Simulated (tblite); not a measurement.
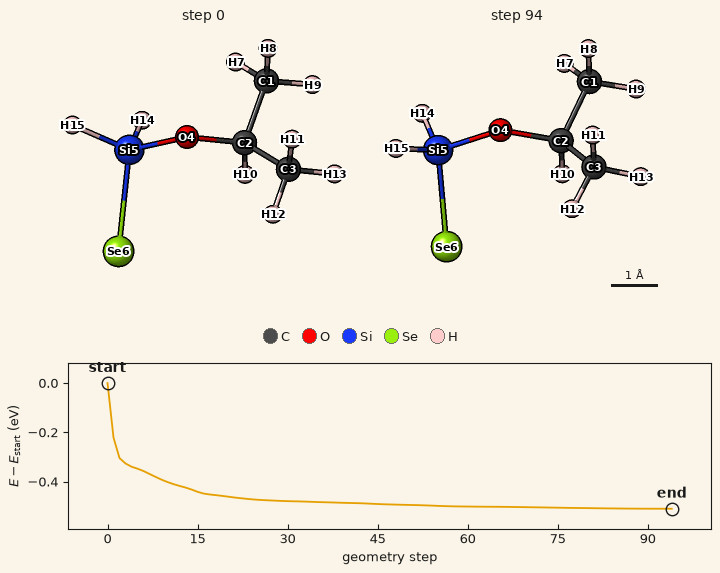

First and last geometry of a relaxation of C3H9OSeSi (multiplicity 2), with the history of the run. A ball-and-stick model, seen at a tilt.

Computed with GFN2-xTB geometry optimisation, gas phase in tblite. 

Q: Read the history and describe the run.

A: It converged. The energy falls by 0.510 eV in 94 geometry steps. The largest move after the best rigid fit is that of H15, 0.86 Å. By element the largest moves are H 0.86 Å, Se 0.53 Å, O 0.41 Å, C 0.25 Å, Si 0.13 Å. Near-neighbour distances that change, for instance: O4–Si5 1.742 → 1.604 Å, Si5–H15 1.480 → 1.449 Å, C1–H8 1.115 → 1.087 Å, C2–H10 1.128 → 1.101 Å. Bond angles that change, for instance: C2–O4–Si5 110.7° → 131.4°, H14–Si5–H15 108.8° → 116.1°, O4–Si5–H15 108.4° → 102.4°. Among other motions, groups turn about O4–Si5 by about 40°.

Cost: the GFN2-xTB geometry optimisation behind this (15 atoms in its input) took 0.65 s of wall time on one thread of Intel Xeon Platinum 8488C, with a peak memory of 0.18 GiB. The host was shared with other jobs.
